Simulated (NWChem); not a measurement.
**Energy and gradient calculation of GaCl**

- system: GaCl, SMILES [Cl][Ga]
- method: HF/cc-pVTZ, RHF (NWChem 7.3.0)

The run did not end well. The geometry comes from this level: PBE0-D4/def2-TZVP.

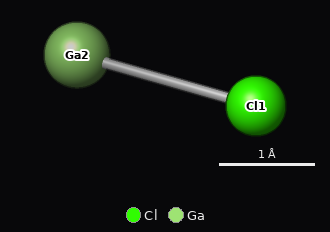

The structure as given in the input (ball-and-stick view, seen at an oblique angle; atoms are numbered from 1 in the order of the input). Sticks mark near contacts.

### Input
```python
from ase.io import read
from ase.calculators.nwchem import NWChem

system = read('struct.xyz')

calc = NWChem(
    label='struct',
    theory='scf',
    memory='2200 mb',
    basis='cc-pVTZ',
    basispar='spherical bse',
    scf={'nopen': '0', 'rhf': None, 'thresh': '1e-08', 'maxiter': '80', 'print': 'low'},
)
system.calc = calc

forces = system.get_forces()
print("Total energy (eV):", round(system.get_potential_energy(), 6))
print("forces (eV/A):")
for s, f in zip(system.symbols, forces):
    print(f"{s:2s} {f[0]:10.5f} {f[1]:10.5f} {f[2]:10.5f}")
```

### File struct.xyz
```
2
ClGa
Cl     0.000000     0.000000    -0.023560
Ga     0.000000     0.000000     2.192160
```

### File struct.nwi
```
title "struct"

permanent_dir struct

scratch_dir struct

start struct

geometry units angstrom nocenter noautosym noautoz
  Cl 0.0000000000000000e+00 0.0000000000000000e+00 -2.3560000000000001e-02
  Ga 0.0000000000000000e+00 0.0000000000000000e+00 2.1921599999999999e+00
end

memory 2200 mb

basis spherical bse noprint
   * library cc-pVTZ
end

scf
  nopen 0
  rhf
  thresh 1e-08
  maxiter 80
  print low
end

task scf gradient
```

Launch command:
```bash
export ASE_NWCHEM_COMMAND="nwchem PREFIX.nwi > PREFIX.nwo"
python run.py
```

### File struct.nwo
```
Northwest Computational Chemistry Package (NWChem) 7.3.0
             --------------------------------------------------------

           Job information
           ---------------

    nwchem branch   = 7.3.0
    use scalapack   = T
    input           = struct.nwi
    prefix          = struct.
    data base       = struct/struct.db
    status          = startup
    nproc           =        1

           Memory information
           ------------------

    heap     =     72089598 doubles =      550.0 Mbytes
    stack    =     72089595 doubles =      550.0 Mbytes
    global   =    144179200 doubles =     1100.0 Mbytes (distinct from heap & stack)
    total    =    288358393 doubles =     2200.0 Mbytes
    verify   = yes
    hardfail = no

           Directory information
           ---------------------

  0 permanent = struct
  0 scratch   = struct

                                NWChem Input Module
                                -------------------

                                      struct
                                      ------

 Scaling coordinates for geometry "geometry" by  1.889725989
 (inverse scale =  0.529177249)

                             Geometry "geometry" -> ""
                             -------------------------

 Output coordinates in angstroms (scale by  1.889725989 to convert to a.u.)

  No.       Tag          Charge          X              Y              Z
 ---- ---------------- ---------- -------------- -------------- --------------
    1 Cl                  17.0000     0.00000000     0.00000000    -0.02356000
    2 Ga                  31.0000     0.00000000     0.00000000     2.19216000

      Atomic Mass
      -----------

      Cl                34.968850
      Ga                68.925700

 Effective nuclear repulsion energy (a.u.)     125.8626587398

            Nuclear Dipole moment (a.u.)
            ----------------------------
        X                 Y               Z
 ---------------- ---------------- ----------------
     0.0000000000     0.0000000000   127.6631603639

            XYZ format geometry
            -------------------
     2
 geometry
 Cl                    0.00000000     0.00000000    -0.02356000
 Ga                    0.00000000     0.00000000     2.19216000

 ==============================================================================
                                internuclear distances
 ------------------------------------------------------------------------------
       center one      |      center two      | atomic units |  angstroms
 ------------------------------------------------------------------------------
    2 Ga               |   1 Cl               |     4.18710  |     2.21572
 ------------------------------------------------------------------------------
                         number of included internuclear distances:          1
 ==============================================================================

                                 NWChem SCF Module
                                 -----------------

                                      struct

  ao basis        = "ao basis"
  functions       =    77
  atoms           =     2
  closed shells   =    24
  open shells     =     0
  charge          =   0.00
  wavefunction    = RHF
  input vectors   = atomic
  output vectors  = struct/struct.movecs
  use symmetry    = F
  symmetry adapt  = F

 Forming initial guess at       0.2s

 Starting SCF solution at       8.8s
```

### Outcome

- outcome: stopped at the time limit
- basis functions: 77
- hardware: 1 thread of Intel Xeon @ 2.60GHz (Ice Lake), 24 GiB of memory available, shared host
- wall time: 3.2 min
- peak memory: 0.077 GiB

### Diagnosis

The run was cut off by its time limit, so the output is incomplete.
